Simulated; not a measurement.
# Molecular dynamics of TaH₂BrClOF₃ (part 1 of 3)

The run: molecular dynamics of TaH₂BrClOF₃. Method and program: RKS PBE/def2-SVP.

It belongs to a series of runs on one base structure; here: dynamics from the highest image of the converged band. Figures and captions count atoms from 1; the log counts them from 0 in places.

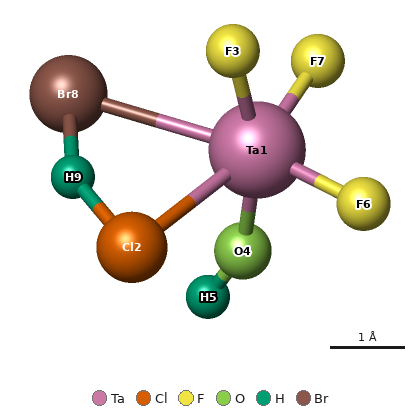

**Figure 1.** The starting structure (ball-and-stick view, seen at a tilt; atoms are numbered from 1 in the order of the input). Sticks mark near contacts. Bond lengths as drawn: Br–H 1.70 Å, Br–Ta 2.80 Å, Cl–H 1.60 Å, Cl–Ta 2.60 Å, F–Ta 1.87 to 1.89 Å, H–O 0.97 Å and O–Ta 1.88 Å.

Results in brief:

| quantity | value |
| --- | --- |
| outcome | finished |
| mean temperature over the second half | 52 K |
| trajectory | 200 steps, 100 fs |
| ensemble | nve |
| temperature in the input | 100.0 K |
| time step | 0.5 fs |
| potential energy (last step) | −94315.0083 eV |
| mean-field energy (last step) | −94315.0083 eV |
| largest force (length of the vector) (last step) | 0.475 eV/Å |
| hardware | 4 threads of Intel Xeon @ 2.90GHz (Ice Lake), 16 GiB of memory available, shared host |
| wall time | 5.4 min (CPU time 20 min) |
| peak memory | 0.26 GiB |

So short a trajectory is not equilibrated.

Input:
```yaml
crystal:
  periodic: [false, false, false]
  atoms:
    - { symbol: Ta, position_ang: [-0.187468, -0.13951, 0.178055] }
    - { symbol: Cl, position_ang: [2.356384, 0.409791, 0.081987] }
    - { symbol: F, position_ang: [0.077165, 0.143586, 2.032561] }
    - { symbol: O, position_ang: [-0.012709, -0.705984, -1.609749] }
    - { symbol: H, position_ang: [0.384249, -1.177963, -2.358443] }
    - { symbol: F, position_ang: [-0.645218, 1.63783, -0.178559] }
    - { symbol: F, position_ang: [-1.853532, -0.942653, 0.464444] }
    - { symbol: Br, position_ang: [1.201373, -2.500761, 0.779186] }
    - { symbol: H, position_ang: [2.171256, -1.129536, 0.488518] }
basis:
  gaussian: { orbitals: def2-SVP }
hamiltonian:
  xc: pbe
md:
  timestep: 0.5
  n_steps: 200
  ensemble: nve
  temperature: 100.0
  initial_velocities: maxwell_boltzmann
  seed: 9383
```

Launch command:
```bash
dft run input.yaml --threads 4 --pin off --max-ram 5120MiB --backend cpu --events-out ev --progress --plain --runs-dir out
```

Output:
```
Engine: dft, x86_64-unknown-linux-gnu
Functional definition: PBE
  parameter kappa = 0.804
  parameter beta = 0.06672455060314922
  exchange = pbe_x(kappa = kappa, mu = beta*pi^2/3)
  correlation = pbe_c(beta = beta)
1547 factors; their error is unknown
mean field evaluation 1: about -94303.6467 eV, gradient 8.2e1 eV
mean field evaluation 2: about -94124.5834 eV, gradient 2.9e2 eV
mean field evaluation 4: about -94313.1586 eV, gradient 3.3e1 eV
mean field evaluation 8: about -94315.1548 eV, gradient 9.1e-1 eV
mean field evaluation 16: about -94315.0397 eV, gradient 3.6e-3 eV
mean field -94315.03972898 eV, -3466.0137810099 hartree, gradient 6.4e-5 eV, S^2 0.000000; 0 other end points of the search recorded, 0 dependent functions left out
the calculation of the forces begins
reference -94315.03979363 eV, -3466.0137833859 hartree; 51, 51 occupied and 97, 97 virtual orbitals, 1547 factors
md step     0: t =     0.00 fs  T =   100.0 K  F+E_penalty+E_count = -94315.03972898 eV  E_kin = 0.090482 eV  conserved = -94314.94924698 eV  (33 SCF iters)
these checks for a lower state are left out or cut short: starts, cluster_reference, orbital_swaps, neighbouring_geometries, increment
1547 factors; their error is unknown
mean field -94315.03939432 eV, -3466.0137687115 hartree, gradient 1.8e-5 eV, S^2 0.000000; 0 other end points of the search recorded, 0 dependent functions left out
the calculation of the forces begins
reference -94315.03945898 eV, -3466.0137710877 hartree; 51, 51 occupied and 97, 97 virtual orbitals, 1547 factors
md step     1: t =     0.50 fs  T =    99.6 K  F+E_penalty+E_count = -94315.03939432 eV  E_kin = 0.090150 eV  conserved = -94314.94924446 eV  (33 SCF iters)
[... from here on the SCF iterations and repeated set-up lines of each step are left out, up to the last step ...]
md step     2: t =     1.00 fs  T =    98.8 K  F+E_penalty+E_count = -94315.03863194 eV  E_kin = 0.089392 eV  conserved = -94314.94923952 eV  (32 SCF iters)
md step     3: t =     1.50 fs  T =    97.6 K  F+E_penalty+E_count = -94315.03751595 eV  E_kin = 0.088282 eV  conserved = -94314.94923392 eV  (33 SCF iters)
md step     4: t =     2.00 fs  T =    96.0 K  F+E_penalty+E_count = -94315.03613067 eV  E_kin = 0.086901 eV  conserved = -94314.94922994 eV  (33 SCF iters)
md step     5: t =     2.50 fs  T =    94.3 K  F+E_penalty+E_count = -94315.03453875 eV  E_kin = 0.085310 eV  conserved = -94314.94922832 eV  (33 SCF iters)
md step     6: t =     3.00 fs  T =    92.3 K  F+E_penalty+E_count = -94315.03276426 eV  E_kin = 0.083535 eV  conserved = -94314.94922900 eV  (33 SCF iters)
md step     7: t =     3.50 fs  T =    90.1 K  F+E_penalty+E_count = -94315.03079565 eV  E_kin = 0.081566 eV  conserved = -94314.94923000 eV  (33 SCF iters)
md step     8: t =     4.00 fs  T =    87.7 K  F+E_penalty+E_count = -94315.02861122 eV  E_kin = 0.079381 eV  conserved = -94314.94923024 eV  (32 SCF iters)
md step     9: t =     4.50 fs  T =    85.1 K  F+E_penalty+E_count = -94315.02620660 eV  E_kin = 0.076979 eV  conserved = -94314.94922797 eV  (33 SCF iters)
md step    10: t =     5.00 fs  T =    82.2 K  F+E_penalty+E_count = -94315.02361675 eV  E_kin = 0.074394 eV  conserved = -94314.94922318 eV  (33 SCF iters)
md step    11: t =     5.50 fs  T =    79.2 K  F+E_penalty+E_count = -94315.02091598 eV  E_kin = 0.071699 eV  conserved = -94314.94921709 eV  (33 SCF iters)
md step    12: t =     6.00 fs  T =    76.2 K  F+E_penalty+E_count = -94315.01819896 eV  E_kin = 0.068987 eV  conserved = -94314.94921155 eV  (32 SCF iters)
md step    13: t =     6.50 fs  T =    73.3 K  F+E_penalty+E_count = -94315.01555206 eV  E_kin = 0.066344 eV  conserved = -94314.94920814 eV  (32 SCF iters)
md step    14: t =     7.00 fs  T =    70.5 K  F+E_penalty+E_count = -94315.01302861 eV  E_kin = 0.063821 eV  conserved = -94314.94920748 eV  (32 SCF iters)
md step    15: t =     7.50 fs  T =    67.9 K  F+E_penalty+E_count = -94315.01063939 eV  E_kin = 0.061430 eV  conserved = -94314.94920896 eV  (32 SCF iters)
md step    16: t =     8.00 fs  T =    65.4 K  F+E_penalty+E_count = -94315.00836239 eV  E_kin = 0.059151 eV  conserved = -94314.94921098 eV  (33 SCF iters)
md step    17: t =     8.50 fs  T =    62.9 K  F+E_penalty+E_count = -94315.00616739 eV  E_kin = 0.056956 eV  conserved = -94314.94921171 eV  (33 SCF iters)
md step    18: t =     9.00 fs  T =    60.6 K  F+E_penalty+E_count = -94315.00404382 eV  E_kin = 0.054834 eV  conserved = -94314.94921003 eV  (33 SCF iters)
md step    19: t =     9.50 fs  T =    58.4 K  F+E_penalty+E_count = -94315.00201808 eV  E_kin = 0.052812 eV  conserved = -94314.94920612 eV  (33 SCF iters)
md step    20: t =    10.00 fs  T =    56.3 K  F+E_penalty+E_count = -94315.00015125 eV  E_kin = 0.050950 eV  conserved = -94314.94920136 eV  (33 SCF iters)
md step    21: t =    10.50 fs  T =    54.5 K  F+E_penalty+E_count = -94314.99851728 eV  E_kin = 0.049319 eV  conserved = -94314.94919779 eV  (33 SCF iters)
md step    22: t =    11.00 fs  T =    53.0 K  F+E_penalty+E_count = -94314.99717215 eV  E_kin = 0.047975 eV  conserved = -94314.94919686 eV  (33 SCF iters)
md step    23: t =    11.50 fs  T =    51.9 K  F+E_penalty+E_count = -94314.99613045 eV  E_kin = 0.046932 eV  conserved = -94314.94919888 eV  (33 SCF iters)
md step    24: t =    12.00 fs  T =    51.0 K  F+E_penalty+E_count = -94314.99536146 eV  E_kin = 0.046159 eV  conserved = -94314.94920259 eV  (33 SCF iters)
md step    25: t =    12.50 fs  T =    50.4 K  F+E_penalty+E_count = -94314.99480767 eV  E_kin = 0.045602 eV  conserved = -94314.94920609 eV  (33 SCF iters)
md step    26: t =    13.00 fs  T =    50.0 K  F+E_penalty+E_count = -94314.99441481 eV  E_kin = 0.045207 eV  conserved = -94314.94920766 eV  (33 SCF iters)
md step    27: t =    13.50 fs  T =    49.7 K  F+E_penalty+E_count = -94314.99415826 eV  E_kin = 0.044952 eV  conserved = -94314.94920672 eV  (33 SCF iters)
md step    28: t =    14.00 fs  T =    49.6 K  F+E_penalty+E_count = -94314.99405226 eV  E_kin = 0.044848 eV  conserved = -94314.94920409 eV  (34 SCF iters)
md step    29: t =    14.50 fs  T =    49.7 K  F+E_penalty+E_count = -94314.99413799 eV  E_kin = 0.044937 eV  conserved = -94314.94920132 eV  (33 SCF iters)
md step    30: t =    15.00 fs  T =    50.0 K  F+E_penalty+E_count = -94314.99445807 eV  E_kin = 0.045258 eV  conserved = -94314.94920021 eV  (33 SCF iters)
md step    31: t =    15.50 fs  T =    50.6 K  F+E_penalty+E_count = -94314.99502929 eV  E_kin = 0.045828 eV  conserved = -94314.94920177 eV  (33 SCF iters)
md step    32: t =    16.00 fs  T =    51.5 K  F+E_penalty+E_count = -94314.99582705 eV  E_kin = 0.046621 eV  conserved = -94314.94920579 eV  (32 SCF iters)
md step    33: t =    16.50 fs  T =    52.6 K  F+E_penalty+E_count = -94314.99678849 eV  E_kin = 0.047578 eV  conserved = -94314.94921097 eV  (32 SCF iters)
md step    34: t =    17.00 fs  T =    53.7 K  F+E_penalty+E_count = -94314.99783302 eV  E_kin = 0.048618 eV  conserved = -94314.94921545 eV  (32 SCF iters)
md step    35: t =    17.50 fs  T =    54.9 K  F+E_penalty+E_count = -94314.99889081 eV  E_kin = 0.049673 eV  conserved = -94314.94921771 eV  (32 SCF iters)
md step    36: t =    18.00 fs  T =    56.0 K  F+E_penalty+E_count = -94314.99992618 eV  E_kin = 0.050709 eV  conserved = -94314.94921742 eV  (33 SCF iters)
md step    37: t =    18.50 fs  T =    57.2 K  F+E_penalty+E_count = -94315.00094332 eV  E_kin = 0.051728 eV  conserved = -94314.94921534 eV  (32 SCF iters)
md step    38: t =    19.00 fs  T =    58.3 K  F+E_penalty+E_count = -94315.00197237 eV  E_kin = 0.052759 eV  conserved = -94314.94921363 eV  (32 SCF iters)
md step    39: t =    19.50 fs  T =    59.5 K  F+E_penalty+E_count = -94315.00303983 eV  E_kin = 0.053826 eV  conserved = -94314.94921390 eV  (33 SCF iters)
md step    40: t =    20.00 fs  T =    60.7 K  F+E_penalty+E_count = -94315.00414139 eV  E_kin = 0.054924 eV  conserved = -94314.94921695 eV  (32 SCF iters)
md step    41: t =    20.50 fs  T =    61.9 K  F+E_penalty+E_count = -94315.00522992 eV  E_kin = 0.056008 eV  conserved = -94314.94922204 eV  (33 SCF iters)
md step    42: t =    21.00 fs  T =    63.0 K  F+E_penalty+E_count = -94315.00622669 eV  E_kin = 0.056999 eV  conserved = -94314.94922772 eV  (32 SCF iters)
md step    43: t =    21.50 fs  T =    63.9 K  F+E_penalty+E_count = -94315.00704778 eV  E_kin = 0.057816 eV  conserved = -94314.94923146 eV  (33 SCF iters)
md step    44: t =    22.00 fs  T =    64.5 K  F+E_penalty+E_count = -94315.00763593 eV  E_kin = 0.058403 eV  conserved = -94314.94923244 eV  (32 SCF iters)
md step    45: t =    22.50 fs  T =    64.9 K  F+E_penalty+E_count = -94315.00797657 eV  E_kin = 0.058746 eV  conserved = -94314.94923087 eV  (33 SCF iters)
md step    46: t =    23.00 fs  T =    65.1 K  F+E_penalty+E_count = -94315.00809463 eV  E_kin = 0.058866 eV  conserved = -94314.94922817 eV  (32 SCF iters)
md step    47: t =    23.50 fs  T =    65.0 K  F+E_penalty+E_count = -94315.00803308 eV  E_kin = 0.058807 eV  conserved = -94314.94922613 eV  (33 SCF iters)
md step    48: t =    24.00 fs  T =    64.8 K  F+E_penalty+E_count = -94315.00782515 eV  E_kin = 0.058599 eV  conserved = -94314.94922608 eV  (32 SCF iters)
md step    49: t =    24.50 fs  T =    64.4 K  F+E_penalty+E_count = -94315.00747354 eV  E_kin = 0.058245 eV  conserved = -94314.94922851 eV  (32 SCF iters)
md step    50: t =    25.00 fs  T =    63.8 K  F+E_penalty+E_count = -94315.00694534 eV  E_kin = 0.057713 eV  conserved = -94314.94923207 eV  (33 SCF iters)
md step    51: t =    25.50 fs  T =    62.9 K  F+E_penalty+E_count = -94315.00618775 eV  E_kin = 0.056953 eV  conserved = -94314.94923524 eV  (33 SCF iters)
md step    52: t =    26.00 fs  T =    61.8 K  F+E_penalty+E_count = -94315.00515410 eV  E_kin = 0.055918 eV  conserved = -94314.94923630 eV  (32 SCF iters)
md step    53: t =    26.50 fs  T =    60.3 K  F+E_penalty+E_count = -94315.00383063 eV  E_kin = 0.054596 eV  conserved = -94314.94923438 eV  (33 SCF iters)
md step    54: t =    27.00 fs  T =    58.6 K  F+E_penalty+E_count = -94315.00224992 eV  E_kin = 0.053020 eV  conserved = -94314.94922993 eV  (32 SCF iters)
md step    55: t =    27.50 fs  T =    56.7 K  F+E_penalty+E_count = -94315.00048354 eV  E_kin = 0.051259 eV  conserved = -94314.94922459 eV  (31 SCF iters)
md step    56: t =    28.00 fs  T =    54.6 K  F+E_penalty+E_count = -94314.99861677 eV  E_kin = 0.049396 eV  conserved = -94314.94922031 eV  (31 SCF iters)
md step    57: t =    28.50 fs  T =    52.5 K  F+E_penalty+E_count = -94314.99671791 eV  E_kin = 0.047499 eV  conserved = -94314.94921846 eV  (31 SCF iters)
md step    58: t =    29.00 fs  T =    50.4 K  F+E_penalty+E_count = -94314.99481790 eV  E_kin = 0.045599 eV  conserved = -94314.94921900 eV  (31 SCF iters)
md step    59: t =    29.50 fs  T =    48.3 K  F+E_penalty+E_count = -94314.99291127 eV  E_kin = 0.043691 eV  conserved = -94314.94922051 eV  (32 SCF iters)
md step    60: t =    30.00 fs  T =    46.1 K  F+E_penalty+E_count = -94314.99097750 eV  E_kin = 0.041756 eV  conserved = -94314.94922107 eV  (32 SCF iters)
md step    61: t =    30.50 fs  T =    44.0 K  F+E_penalty+E_count = -94314.98901059 eV  E_kin = 0.039791 eV  conserved = -94314.94921933 eV  (32 SCF iters)
md step    62: t =    31.00 fs  T =    41.8 K  F+E_penalty+E_count = -94314.98704004 eV  E_kin = 0.037826 eV  conserved = -94314.94921429 eV  (35 SCF iters)
md step    63: t =    31.50 fs  T =    39.7 K  F+E_penalty+E_count = -94314.98513660 eV  E_kin = 0.035928 eV  conserved = -94314.94920855 eV  (31 SCF iters)
md step    64: t =    32.00 fs  T =    37.8 K  F+E_penalty+E_count = -94314.98339060 eV  E_kin = 0.034187 eV  conserved = -94314.94920342 eV  (31 SCF iters)
md step    65: t =    32.50 fs  T =    36.1 K  F+E_penalty+E_count = -94314.98188530 eV  E_kin = 0.032685 eV  conserved = -94314.94920031 eV  (31 SCF iters)
md step    66: t =    33.00 fs  T =    34.8 K  F+E_penalty+E_count = -94314.98066996 eV  E_kin = 0.031470 eV  conserved = -94314.94920022 eV  (31 SCF iters)
md step    67: t =    33.50 fs  T =    33.8 K  F+E_penalty+E_count = -94314.97974624 eV  E_kin = 0.030544 eV  conserved = -94314.94920274 eV  (31 SCF iters)
md step    68: t =    34.00 fs  T =    33.0 K  F+E_penalty+E_count = -94314.97907471 eV  E_kin = 0.029868 eV  conserved = -94314.94920640 eV  (33 SCF iters)
md step    69: t =    34.50 fs  T =    32.5 K  F+E_penalty+E_count = -94314.97859753 eV  E_kin = 0.029388 eV  conserved = -94314.94920938 eV  (33 SCF iters)
md step    70: t =    35.00 fs  T =    32.1 K  F+E_penalty+E_count = -94314.97826693 eV  E_kin = 0.029057 eV  conserved = -94314.94921036 eV  (32 SCF iters)
md step    71: t =    35.50 fs  T =    31.9 K  F+E_penalty+E_count = -94314.97806591 eV  E_kin = 0.028857 eV  conserved = -94314.94920916 eV  (33 SCF iters)
md step    72: t =    36.00 fs  T =    31.8 K  F+E_penalty+E_count = -94314.97801090 eV  E_kin = 0.028804 eV  conserved = -94314.94920690 eV  (33 SCF iters)
md step    73: t =    36.50 fs  T =    32.0 K  F+E_penalty+E_count = -94314.97813473 eV  E_kin = 0.028929 eV  conserved = -94314.94920541 eV  (32 SCF iters)
md step    74: t =    37.00 fs  T =    32.3 K  F+E_penalty+E_count = -94314.97845891 eV  E_kin = 0.029253 eV  conserved = -94314.94920635 eV  (32 SCF iters)
md step    75: t =    37.50 fs  T =    32.9 K  F+E_penalty+E_count = -94314.97896974 eV  E_kin = 0.029760 eV  conserved = -94314.94920982 eV  (32 SCF iters)
md step    76: t =    38.00 fs  T =    33.6 K  F+E_penalty+E_count = -94314.97961360 eV  E_kin = 0.030399 eV  conserved = -94314.94921473 eV  (33 SCF iters)
md step    77: t =    38.50 fs  T =    34.4 K  F+E_penalty+E_count = -94314.98031348 eV  E_kin = 0.031094 eV  conserved = -94314.94921943 eV  (33 SCF iters)
md step    78: t =    39.00 fs  T =    35.1 K  F+E_penalty+E_count = -94314.98099809 eV  E_kin = 0.031776 eV  conserved = -94314.94922195 eV  (33 SCF iters)
md step    79: t =    39.50 fs  T =    35.8 K  F+E_penalty+E_count = -94314.98163056 eV  E_kin = 0.032409 eV  conserved = -94314.94922148 eV  (32 SCF iters)
md step    80: t =    40.00 fs  T =    36.5 K  F+E_penalty+E_count = -94314.98222032 eV  E_kin = 0.033002 eV  conserved = -94314.94921859 eV  (33 SCF iters)
md step    81: t =    40.50 fs  T =    37.1 K  F+E_penalty+E_count = -94314.98281398 eV  E_kin = 0.033599 eV  conserved = -94314.94921491 eV  (32 SCF iters)
md step    82: t =    41.00 fs  T =    37.9 K  F+E_penalty+E_count = -94314.98347036 eV  E_kin = 0.034258 eV  conserved = -94314.94921239 eV  (32 SCF iters)
md step    83: t =    41.50 fs  T =    38.7 K  F+E_penalty+E_count = -94314.98423098 eV  E_kin = 0.035019 eV  conserved = -94314.94921201 eV  (32 SCF iters)
md step    84: t =    42.00 fs  T =    39.7 K  F+E_penalty+E_count = -94314.98510141 eV  E_kin = 0.035887 eV  conserved = -94314.94921400 eV  (33 SCF iters)
md step    85: t =    42.50 fs  T =    40.7 K  F+E_penalty+E_count = -94314.98604897 eV  E_kin = 0.036832 eV  conserved = -94314.94921734 eV  (31 SCF iters)
md step    86: t =    43.00 fs  T =    41.8 K  F+E_penalty+E_count = -94314.98701934 eV  E_kin = 0.037799 eV  conserved = -94314.94922029 eV  (31 SCF iters)
```
